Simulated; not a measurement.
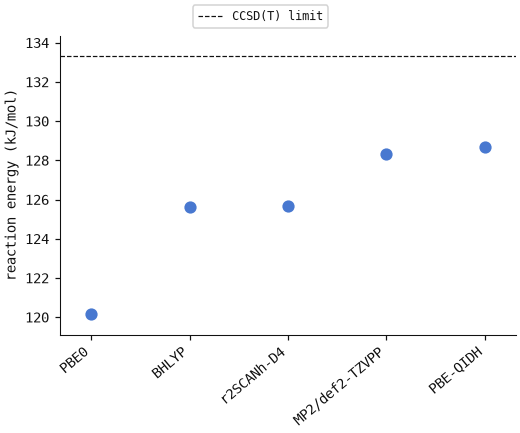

Electronic reaction energy of C₂H₆BrNZn (C[N](C)[Zn][Br]) + H₂ ([H][H]) → C₂H₇NZn (C[N](C)[ZnH]) + HBr (Br) (SMILES in brackets) at several levels (functionals in def2-TZVPP unless a basis is named), isolated molecules at PBE0-D4 triple-zeta geometries, minima by their frequencies, no zero-point or thermal terms. The line is frozen-core CCSD(T) at the basis limit (MP2 extrapolated from triple and quadruple zeta, plus CCSD(T) less MP2 in a smaller set). Choice of cores on heavy atoms: Zn/Cu 3s3p. PBE-QIDH holds a correlation term that converges slowly with the basis, so part of the distance to the limit is basis error. No dispersion term is added to PBE0, BHLYP and PBE-QIDH. The distance of MP2/def2-TZVPP to the limit includes basis error. The limit lies 12.3 kJ/mol from CCSD(T)/def2-TZVPP, so the line itself is uncertain by a part of that.

Question: What do zero-point energy and temperature add?

Answer: Zero-point change 3.9 kJ/mol; at 298.15 K and 1 bar the CCSD(T) limit plus thermal terms gives an enthalpy of reaction of 133.1 and a free energy of 129.4 kJ/mol (harmonic PBE0-D4 modes, ideal gas).

Question: What range do the values span, the line included?

Answer: From 120.2 kJ/mol (PBE0) to 133.3 kJ/mol (CCSD(T) limit).

Known limits of this run: no scalar relativity up to krypton; outer-core shells are correlated without core-valence functions, which makes the correlated values less sure; one conformer of each flexible molecule.
